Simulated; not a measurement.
**TaH$_{3}$ClO$_{2}$F$_{3}$: molecular dynamics (part 1 of 5)**

TaH$_{3}$ClO$_{2}$F$_{3}$, computed with RKS PBE-D4/def2-SVP.

It belongs to a series of runs on one base structure; here: dynamics from the highest image of the converged band. Figures and captions count atoms from 1; the log counts them from 0 in places.

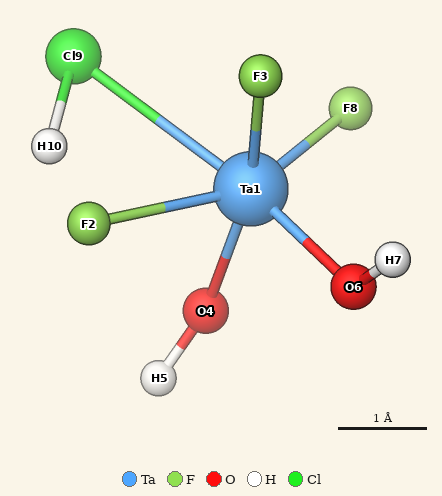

Fig. 1: The input geometry (ball-and-stick view, seen at a tilt; atoms are numbered from 1 in the order of the input). Sticks mark near contacts.

The input:
```yaml
crystal:
  periodic: [false, false, false]
  atoms:
    - { symbol: Ta, position_ang: [-0.273002, -0.271056, 0.185963] }
    - { symbol: F, position_ang: [1.78575, 0.237705, 0.173084] }
    - { symbol: F, position_ang: [-0.071812, 0.200487, 2.025496] }
    - { symbol: O, position_ang: [-0.015425, -0.599907, -1.657829] }
    - { symbol: H, position_ang: [0.483622, -0.513185, -2.484409] }
    - { symbol: O, position_ang: [-1.070926, 1.429458, -0.112535] }
    - { symbol: H, position_ang: [-1.29988, 2.032559, 0.621221] }
    - { symbol: F, position_ang: [-1.733389, -1.416347, 0.453819] }
    - { symbol: Cl, position_ang: [1.366156, -2.277503, 0.813523] }
    - { symbol: H, position_ang: [1.985207, -0.909012, 0.505967] }
basis:
  gaussian: { orbitals: def2-SVP }
hamiltonian:
  xc: pbe
  dispersion: d4
md:
  timestep: 0.5
  n_steps: 200
  ensemble: nve
  temperature: 100.0
  initial_velocities: maxwell_boltzmann
  seed: 2218
```

Machine: 4 threads of Arm Neoverse V2, 24 GiB of memory available, shared host.

Run as:
```bash
dft run input.yaml --threads 4 --pin off --max-ram 5120MiB --backend cpu --events-out ev --progress --plain --runs-dir out
```

What the program printed:
```
Engine: dft, aarch64-unknown-linux-gnu
Functional definition: PBE
  parameter kappa = 0.804
  parameter beta = 0.06672455060314922
  exchange = pbe_x(kappa = kappa, mu = beta*pi^2/3)
  correlation = pbe_c(beta = beta)
1403 factors; their error is unknown
mean field evaluation 1: about -26331.2139 eV, gradient 9.6e1 eV
mean field evaluation 2: about -26074.2026 eV, gradient 3.3e2 eV
mean field evaluation 4: about -26344.8964 eV, gradient 3.7e1 eV
mean field evaluation 8: about -26347.2251 eV, gradient 7.9e-1 eV
mean field evaluation 16: about -26347.1522 eV, gradient 1.0e-2 eV
mean field -26347.15224349 eV, -968.2399862071 hartree, gradient 6.0e-5 eV, S^2 0.000000; 0 other end points of the search recorded, 0 dependent functions left out
the calculation of the forces begins
reference -26347.15231168 eV, -968.2399887131 hartree; 38, 38 occupied and 97, 97 virtual orbitals, 1403 factors
md step     0: t =     0.00 fs  T =   100.0 K  F+E_penalty+E_count = -26347.37292049 eV  E_kin = 0.103408 eV  conserved = -26347.26951250 eV  (32 SCF iters)
these checks for a lower state are left out or cut short: starts, cluster_reference, orbital_swaps, neighbouring_geometries, increment
1403 factors; their error is unknown
mean field -26347.15150875 eV, -968.2399592057 hartree, gradient 2.3e-5 eV, S^2 0.000000; 0 other end points of the search recorded, 0 dependent functions left out
the calculation of the forces begins
reference -26347.15157692 eV, -968.2399617110 hartree; 38, 38 occupied and 97, 97 virtual orbitals, 1403 factors
md step     1: t =     0.50 fs  T =    99.3 K  F+E_penalty+E_count = -26347.37214437 eV  E_kin = 0.102661 eV  conserved = -26347.26948356 eV  (32 SCF iters)
[... from here on the SCF iterations and repeated set-up lines of each step are left out, up to the last step ...]
md step     2: t =     1.00 fs  T =    96.8 K  F+E_penalty+E_count = -26347.36956481 eV  E_kin = 0.100149 eV  conserved = -26347.26941610 eV  (32 SCF iters)
md step     3: t =     1.50 fs  T =    93.7 K  F+E_penalty+E_count = -26347.36622273 eV  E_kin = 0.096880 eV  conserved = -26347.26934319 eV  (32 SCF iters)
md step     4: t =     2.00 fs  T =    90.9 K  F+E_penalty+E_count = -26347.36325638 eV  E_kin = 0.093961 eV  conserved = -26347.26929568 eV  (33 SCF iters)
md step     5: t =     2.50 fs  T =    89.1 K  F+E_penalty+E_count = -26347.36141205 eV  E_kin = 0.092120 eV  conserved = -26347.26929197 eV  (32 SCF iters)
md step     6: t =     3.00 fs  T =    88.4 K  F+E_penalty+E_count = -26347.36075101 eV  E_kin = 0.091418 eV  conserved = -26347.26933253 eV  (32 SCF iters)
md step     7: t =     3.50 fs  T =    88.2 K  F+E_penalty+E_count = -26347.36064021 eV  E_kin = 0.091240 eV  conserved = -26347.26939995 eV  (33 SCF iters)
md step     8: t =     4.00 fs  T =    87.6 K  F+E_penalty+E_count = -26347.36002916 eV  E_kin = 0.090565 eV  conserved = -26347.26946385 eV  (33 SCF iters)
md step     9: t =     4.50 fs  T =    85.5 K  F+E_penalty+E_count = -26347.35793199 eV  E_kin = 0.088441 eV  conserved = -26347.26949113 eV  (32 SCF iters)
md step    10: t =     5.00 fs  T =    81.7 K  F+E_penalty+E_count = -26347.35394111 eV  E_kin = 0.084479 eV  conserved = -26347.26946194 eV  (32 SCF iters)
md step    11: t =     5.50 fs  T =    76.5 K  F+E_penalty+E_count = -26347.34852316 eV  E_kin = 0.079139 eV  conserved = -26347.26938444 eV  (32 SCF iters)
md step    12: t =     6.00 fs  T =    71.2 K  F+E_penalty+E_count = -26347.34287948 eV  E_kin = 0.073583 eV  conserved = -26347.26929660 eV  (32 SCF iters)
md step    13: t =     6.50 fs  T =    66.8 K  F+E_penalty+E_count = -26347.33835860 eV  E_kin = 0.069112 eV  conserved = -26347.26924708 eV  (31 SCF iters)
md step    14: t =     7.00 fs  T =    64.3 K  F+E_penalty+E_count = -26347.33571796 eV  E_kin = 0.066454 eV  conserved = -26347.26926387 eV  (31 SCF iters)
md step    15: t =     7.50 fs  T =    63.2 K  F+E_penalty+E_count = -26347.33470298 eV  E_kin = 0.065368 eV  conserved = -26347.26933453 eV  (31 SCF iters)
md step    16: t =     8.00 fs  T =    62.7 K  F+E_penalty+E_count = -26347.33423360 eV  E_kin = 0.064818 eV  conserved = -26347.26941530 eV  (32 SCF iters)
md step    17: t =     8.50 fs  T =    61.5 K  F+E_penalty+E_count = -26347.33306474 eV  E_kin = 0.063604 eV  conserved = -26347.26946087 eV  (32 SCF iters)
md step    18: t =     9.00 fs  T =    59.0 K  F+E_penalty+E_count = -26347.33048052 eV  E_kin = 0.061030 eV  conserved = -26347.26945036 eV  (32 SCF iters)
md step    19: t =     9.50 fs  T =    55.3 K  F+E_penalty+E_count = -26347.32662718 eV  E_kin = 0.057234 eV  conserved = -26347.26939351 eV  (33 SCF iters)
md step    20: t =    10.00 fs  T =    51.3 K  F+E_penalty+E_count = -26347.32237644 eV  E_kin = 0.053057 eV  conserved = -26347.26931978 eV  (33 SCF iters)
md step    21: t =    10.50 fs  T =    48.0 K  F+E_penalty+E_count = -26347.31887378 eV  E_kin = 0.049612 eV  conserved = -26347.26926212 eV  (33 SCF iters)
md step    22: t =    11.00 fs  T =    46.2 K  F+E_penalty+E_count = -26347.31702114 eV  E_kin = 0.047777 eV  conserved = -26347.26924404 eV  (32 SCF iters)
md step    23: t =    11.50 fs  T =    46.3 K  F+E_penalty+E_count = -26347.31710180 eV  E_kin = 0.047829 eV  conserved = -26347.26927260 eV  (32 SCF iters)
md step    24: t =    12.00 fs  T =    47.7 K  F+E_penalty+E_count = -26347.31866585 eV  E_kin = 0.049329 eV  conserved = -26347.26933702 eV  (32 SCF iters)
md step    25: t =    12.50 fs  T =    49.6 K  F+E_penalty+E_count = -26347.32070680 eV  E_kin = 0.051296 eV  conserved = -26347.26941066 eV  (32 SCF iters)
md step    26: t =    13.00 fs  T =    50.9 K  F+E_penalty+E_count = -26347.32208397 eV  E_kin = 0.052624 eV  conserved = -26347.26945976 eV  (32 SCF iters)
md step    27: t =    13.50 fs  T =    50.9 K  F+E_penalty+E_count = -26347.32205011 eV  E_kin = 0.052592 eV  conserved = -26347.26945762 eV  (32 SCF iters)
md step    28: t =    14.00 fs  T =    49.6 K  F+E_penalty+E_count = -26347.32065746 eV  E_kin = 0.051257 eV  conserved = -26347.26940080 eV  (32 SCF iters)
md step    29: t =    14.50 fs  T =    47.8 K  F+E_penalty+E_count = -26347.31879589 eV  E_kin = 0.049479 eV  conserved = -26347.26931727 eV  (32 SCF iters)
md step    30: t =    15.00 fs  T =    46.9 K  F+E_penalty+E_count = -26347.31775452 eV  E_kin = 0.048500 eV  conserved = -26347.26925466 eV  (32 SCF iters)
md step    31: t =    15.50 fs  T =    47.6 K  F+E_penalty+E_count = -26347.31849154 eV  E_kin = 0.049240 eV  conserved = -26347.26925194 eV  (32 SCF iters)
md step    32: t =    16.00 fs  T =    50.0 K  F+E_penalty+E_count = -26347.32104750 eV  E_kin = 0.051735 eV  conserved = -26347.26931213 eV  (32 SCF iters)
md step    33: t =    16.50 fs  T =    53.3 K  F+E_penalty+E_count = -26347.32449940 eV  E_kin = 0.055099 eV  conserved = -26347.26940040 eV  (32 SCF iters)
md step    34: t =    17.00 fs  T =    56.1 K  F+E_penalty+E_count = -26347.32748551 eV  E_kin = 0.058017 eV  conserved = -26347.26946850 eV  (33 SCF iters)
md step    35: t =    17.50 fs  T =    57.5 K  F+E_penalty+E_count = -26347.32894052 eV  E_kin = 0.059456 eV  conserved = -26347.26948468 eV  (32 SCF iters)
md step    36: t =    18.00 fs  T =    57.2 K  F+E_penalty+E_count = -26347.32859239 eV  E_kin = 0.059145 eV  conserved = -26347.26944771 eV  (32 SCF iters)
md step    37: t =    18.50 fs  T =    55.7 K  F+E_penalty+E_count = -26347.32699692 eV  E_kin = 0.057616 eV  conserved = -26347.26938114 eV  (32 SCF iters)
md step    38: t =    19.00 fs  T =    54.0 K  F+E_penalty+E_count = -26347.32518311 eV  E_kin = 0.055865 eV  conserved = -26347.26931774 eV  (32 SCF iters)
md step    39: t =    19.50 fs  T =    53.0 K  F+E_penalty+E_count = -26347.32414080 eV  E_kin = 0.054856 eV  conserved = -26347.26928473 eV  (31 SCF iters)
md step    40: t =    20.00 fs  T =    53.3 K  F+E_penalty+E_count = -26347.32438378 eV  E_kin = 0.055087 eV  conserved = -26347.26929672 eV  (33 SCF iters)
md step    41: t =    20.50 fs  T =    54.5 K  F+E_penalty+E_count = -26347.32573054 eV  E_kin = 0.056382 eV  conserved = -26347.26934879 eV  (31 SCF iters)
md step    42: t =    21.00 fs  T =    56.0 K  F+E_penalty+E_count = -26347.32737532 eV  E_kin = 0.057956 eV  conserved = -26347.26941982 eV  (31 SCF iters)
md step    43: t =    21.50 fs  T =    56.8 K  F+E_penalty+E_count = -26347.32822451 eV  E_kin = 0.058747 eV  conserved = -26347.26947778 eV  (32 SCF iters)
md step    44: t =    22.00 fs  T =    56.0 K  F+E_penalty+E_count = -26347.32740022 eV  E_kin = 0.057909 eV  conserved = -26347.26949171 eV  (32 SCF iters)
md step    45: t =    22.50 fs  T =    53.4 K  F+E_penalty+E_count = -26347.32471605 eV  E_kin = 0.055268 eV  conserved = -26347.26944795 eV  (32 SCF iters)
md step    46: t =    23.00 fs  T =    49.8 K  F+E_penalty+E_count = -26347.32087426 eV  E_kin = 0.051512 eV  conserved = -26347.26936268 eV  (32 SCF iters)
md step    47: t =    23.50 fs  T =    46.3 K  F+E_penalty+E_count = -26347.31720261 eV  E_kin = 0.047924 eV  conserved = -26347.26927864 eV  (32 SCF iters)
md step    48: t =    24.00 fs  T =    44.2 K  F+E_penalty+E_count = -26347.31499325 eV  E_kin = 0.045751 eV  conserved = -26347.26924269 eV  (32 SCF iters)
md step    49: t =    24.50 fs  T =    44.0 K  F+E_penalty+E_count = -26347.31479911 eV  E_kin = 0.045525 eV  conserved = -26347.26927380 eV  (33 SCF iters)
md step    50: t =    25.00 fs  T =    45.3 K  F+E_penalty+E_count = -26347.31614590 eV  E_kin = 0.046795 eV  conserved = -26347.26935070 eV  (33 SCF iters)
md step    51: t =    25.50 fs  T =    46.8 K  F+E_penalty+E_count = -26347.31785200 eV  E_kin = 0.048425 eV  conserved = -26347.26942716 eV  (33 SCF iters)
md step    52: t =    26.00 fs  T =    47.6 K  F+E_penalty+E_count = -26347.31872939 eV  E_kin = 0.049267 eV  conserved = -26347.26946259 eV  (33 SCF iters)
md step    53: t =    26.50 fs  T =    47.2 K  F+E_penalty+E_count = -26347.31821067 eV  E_kin = 0.048767 eV  conserved = -26347.26944363 eV  (32 SCF iters)
md step    54: t =    27.00 fs  T =    45.6 K  F+E_penalty+E_count = -26347.31656966 eV  E_kin = 0.047185 eV  conserved = -26347.26938509 eV  (32 SCF iters)
md step    55: t =    27.50 fs  T =    43.9 K  F+E_penalty+E_count = -26347.31470266 eV  E_kin = 0.045385 eV  conserved = -26347.26931769 eV  (33 SCF iters)
md step    56: t =    28.00 fs  T =    42.9 K  F+E_penalty+E_count = -26347.31365607 eV  E_kin = 0.044384 eV  conserved = -26347.26927191 eV  (32 SCF iters)
md step    57: t =    28.50 fs  T =    43.4 K  F+E_penalty+E_count = -26347.31414435 eV  E_kin = 0.044877 eV  conserved = -26347.26926720 eV  (31 SCF iters)
md step    58: t =    29.00 fs  T =    45.4 K  F+E_penalty+E_count = -26347.31623911 eV  E_kin = 0.046932 eV  conserved = -26347.26930662 eV  (31 SCF iters)
md step    59: t =    29.50 fs  T =    48.3 K  F+E_penalty+E_count = -26347.31932257 eV  E_kin = 0.049948 eV  conserved = -26347.26937507 eV  (32 SCF iters)
md step    60: t =    30.00 fs  T =    51.1 K  F+E_penalty+E_count = -26347.32232364 eV  E_kin = 0.052879 eV  conserved = -26347.26944431 eV  (32 SCF iters)
md step    61: t =    30.50 fs  T =    52.9 K  F+E_penalty+E_count = -26347.32416851 eV  E_kin = 0.054687 eV  conserved = -26347.26948140 eV  (33 SCF iters)
md step    62: t =    31.00 fs  T =    53.0 K  F+E_penalty+E_count = -26347.32429366 eV  E_kin = 0.054830 eV  conserved = -26347.26946388 eV  (33 SCF iters)
md step    63: t =    31.50 fs  T =    51.8 K  F+E_penalty+E_count = -26347.32298275 eV  E_kin = 0.053587 eV  conserved = -26347.26939535 eV  (32 SCF iters)
md step    64: t =    32.00 fs  T =    50.3 K  F+E_penalty+E_count = -26347.32129748 eV  E_kin = 0.051988 eV  conserved = -26347.26930976 eV  (33 SCF iters)
md step    65: t =    32.50 fs  T =    49.6 K  F+E_penalty+E_count = -26347.32054894 eV  E_kin = 0.051293 eV  conserved = -26347.26925570 eV  (32 SCF iters)
md step    66: t =    33.00 fs  T =    50.6 K  F+E_penalty+E_count = -26347.32155979 eV  E_kin = 0.052293 eV  conserved = -26347.26926632 eV  (32 SCF iters)
md step    67: t =    33.50 fs  T =    53.0 K  F+E_penalty+E_count = -26347.32417223 eV  E_kin = 0.054838 eV  conserved = -26347.26933418 eV  (32 SCF iters)
md step    68: t =    34.00 fs  T =    56.0 K  F+E_penalty+E_count = -26347.32734577 eV  E_kin = 0.057926 eV  conserved = -26347.26941942 eV  (32 SCF iters)
md step    69: t =    34.50 fs  T =    58.3 K  F+E_penalty+E_count = -26347.32976482 eV  E_kin = 0.060289 eV  conserved = -26347.26947538 eV  (32 SCF iters)
md step    70: t =    35.00 fs  T =    59.1 K  F+E_penalty+E_count = -26347.33055265 eV  E_kin = 0.061076 eV  conserved = -26347.26947687 eV  (32 SCF iters)
md step    71: t =    35.50 fs  T =    58.3 K  F+E_penalty+E_count = -26347.32966931 eV  E_kin = 0.060240 eV  conserved = -26347.26942937 eV  (32 SCF iters)
md step    72: t =    36.00 fs  T =    56.6 K  F+E_penalty+E_count = -26347.32784107 eV  E_kin = 0.058481 eV  conserved = -26347.26935987 eV  (32 SCF iters)
md step    73: t =    36.50 fs  T =    55.0 K  F+E_penalty+E_count = -26347.32614692 eV  E_kin = 0.056845 eV  conserved = -26347.26930147 eV  (32 SCF iters)
md step    74: t =    37.00 fs  T =    54.4 K  F+E_penalty+E_count = -26347.32550346 eV  E_kin = 0.056224 eV  conserved = -26347.26927905 eV  (32 SCF iters)
md step    75: t =    37.50 fs  T =    55.1 K  F+E_penalty+E_count = -26347.32626701 eV  E_kin = 0.056965 eV  conserved = -26347.26930214 eV  (32 SCF iters)
md step    76: t =    38.00 fs  T =    56.8 K  F+E_penalty+E_count = -26347.32808039 eV  E_kin = 0.058718 eV  conserved = -26347.26936225 eV  (32 SCF iters)
md step    77: t =    38.50 fs  T =    58.6 K  F+E_penalty+E_count = -26347.33000984 eV  E_kin = 0.060575 eV  conserved = -26347.26943469 eV  (32 SCF iters)
md step    78: t =    39.00 fs  T =    59.4 K  F+E_penalty+E_count = -26347.33093857 eV  E_kin = 0.061453 eV  conserved = -26347.26948599 eV  (32 SCF iters)
md step    79: t =    39.50 fs  T =    58.6 K  F+E_penalty+E_count = -26347.33009234 eV  E_kin = 0.060605 eV  conserved = -26347.26948709 eV  (32 SCF iters)
md step    80: t =    40.00 fs  T =    56.1 K  F+E_penalty+E_count = -26347.32748002 eV  E_kin = 0.058049 eV  conserved = -26347.26943080 eV  (32 SCF iters)
md step    81: t =    40.50 fs  T =    52.8 K  F+E_penalty+E_count = -26347.32399053 eV  E_kin = 0.054649 eV  conserved = -26347.26934152 eV  (32 SCF iters)
md step    82: t =    41.00 fs  T =    50.0 K  F+E_penalty+E_count = -26347.32100585 eV  E_kin = 0.051739 eV  conserved = -26347.26926683 eV  (33 SCF iters)
md step    83: t =    41.50 fs  T =    48.8 K  F+E_penalty+E_count = -26347.31967266 eV  E_kin = 0.050423 eV  conserved = -26347.26924938 eV  (31 SCF iters)
md step    84: t =    42.00 fs  T =    49.3 K  F+E_penalty+E_count = -26347.32025845 eV  E_kin = 0.050961 eV  conserved = -26347.26929760 eV  (31 SCF iters)
md step    85: t =    42.50 fs  T =    50.9 K  F+E_penalty+E_count = -26347.32202461 eV  E_kin = 0.052645 eV  conserved = -26347.26937987 eV  (31 SCF iters)
md step    86: t =    43.00 fs  T =    52.5 K  F+E_penalty+E_count = -26347.32370199 eV  E_kin = 0.054255 eV  conserved = -26347.26944724 eV  (32 SCF iters)
md step    87: t =    43.50 fs  T =    53.0 K  F+E_penalty+E_count = -26347.32423486 eV  E_kin = 0.054770 eV  conserved = -26347.26946505 eV  (32 SCF iters)
md step    88: t =    44.00 fs  T =    52.1 K  F+E_penalty+E_count = -26347.32332259 eV  E_kin = 0.053893 eV  conserved = -26347.26942916 eV  (32 SCF iters)
md step    89: t =    44.50 fs  T =    50.4 K  F+E_penalty+E_count = -26347.32149854 eV  E_kin = 0.052137 eV  conserved = -26347.26936200 eV  (32 SCF iters)
md step    90: t =    45.00 fs  T =    48.8 K  F+E_penalty+E_count = -26347.31979400 eV  E_kin = 0.050497 eV  conserved = -26347.26929697 eV  (32 SCF iters)
md step    91: t =    45.50 fs  T =    48.3 K  F+E_penalty+E_count = -26347.31921881 eV  E_kin = 0.049956 eV  conserved = -26347.26926292 eV  (31 SCF iters)
md step    92: t =    46.00 fs  T =    49.3 K  F+E_penalty+E_count = -26347.32030166 eV  E_kin = 0.051026 eV  conserved = -26347.26927522 eV  (31 SCF iters)
md step    93: t =    46.50 fs  T =    51.8 K  F+E_penalty+E_count = -26347.32284935 eV  E_kin = 0.053519 eV  conserved = -26347.26933044 eV  (32 SCF iters)
md step    94: t =    47.00 fs  T =    54.7 K  F+E_penalty+E_count = -26347.32600014 eV  E_kin = 0.056593 eV  conserved = -26347.26940755 eV  (32 SCF iters)
md step    95: t =    47.50 fs  T =    57.1 K  F+E_penalty+E_count = -26347.32855832 eV  E_kin = 0.059084 eV  conserved = -26347.26947388 eV  (32 SCF iters)
md step    96: t =    48.00 fs  T =    58.0 K  F+E_penalty+E_count = -26347.32951153 eV  E_kin = 0.060015 eV  conserved = -26347.26949664 eV  (32 SCF iters)
md step    97: t =    48.50 fs  T =    57.1 K  F+E_penalty+E_count = -26347.32853443 eV  E_kin = 0.059074 eV  conserved = -26347.26946021 eV  (32 SCF iters)
md step    98: t =    49.00 fs  T =    55.0 K  F+E_penalty+E_count = -26347.32621411 eV  E_kin = 0.056834 eV  conserved = -26347.26937997 eV  (32 SCF iters)
md step    99: t =    49.50 fs  T =    52.7 K  F+E_penalty+E_count = -26347.32379849 eV  E_kin = 0.054499 eV  conserved = -26347.26929968 eV  (32 SCF iters)
md step   100: t =    50.00 fs  T =    51.5 K  F+E_penalty+E_count = -26347.32252195 eV  E_kin = 0.053255 eV  conserved = -26347.26926716 eV  (31 SCF iters)
md step   101: t =    50.50 fs  T =    51.8 K  F+E_penalty+E_count = -26347.32288093 eV  E_kin = 0.053579 eV  conserved = -26347.26930204 eV  (31 SCF iters)
md step   102: t =    51.00 fs  T =    53.1 K  F+E_penalty+E_count = -26347.32433948 eV  E_kin = 0.054958 eV  conserved = -26347.26938144 eV  (32 SCF iters)
md step   103: t =    51.50 fs  T =    54.4 K  F+E_penalty+E_count = -26347.32567282 eV  E_kin = 0.056216 eV  conserved = -26347.26945680 eV  (34 SCF iters)
md step   104: t =    52.00 fs  T =    54.4 K  F+E_penalty+E_count = -26347.32570277 eV  E_kin = 0.056217 eV  conserved = -26347.26948590 eV  (32 SCF iters)
md step   105: t =    52.50 fs  T =    52.7 K  F+E_penalty+E_count = -26347.32394440 eV  E_kin = 0.054487 eV  conserved = -26347.26945750 eV  (32 SCF iters)
md step   106: t =    53.00 fs  T =    49.7 K  F+E_penalty+E_count = -26347.32080896 eV  E_kin = 0.051420 eV  conserved = -26347.26938858 eV  (32 SCF iters)
md step   107: t =    53.50 fs  T =    46.5 K  F+E_penalty+E_count = -26347.31734914 eV  E_kin = 0.048037 eV  conserved = -26347.26931228 eV  (32 SCF iters)
md step   108: t =    54.00 fs  T =    44.0 K  F+E_penalty+E_count = -26347.31474699 eV  E_kin = 0.045486 eV  conserved = -26347.26926077 eV  (32 SCF iters)
md step   109: t =    54.50 fs  T =    43.1 K  F+E_penalty+E_count = -26347.31380634 eV  E_kin = 0.044553 eV  conserved = -26347.26925371 eV  (32 SCF iters)
md step   110: t =    55.00 fs  T =    43.9 K  F+E_penalty+E_count = -26347.31463847 eV  E_kin = 0.045346 eV  conserved = -26347.26929282 eV  (32 SCF iters)
md step   111: t =    55.50 fs  T =    45.7 K  F+E_penalty+E_count = -26347.31663474 eV  E_kin = 0.047273 eV  conserved = -26347.26936136 eV  (32 SCF iters)
```

Cost: the PBE-D4/def2-SVP dynamics run behind this (10 atoms in its input) took 5.3 min (wall time) on 4 threads of Arm Neoverse V2. The machine was shared with other jobs. The program was a development build.
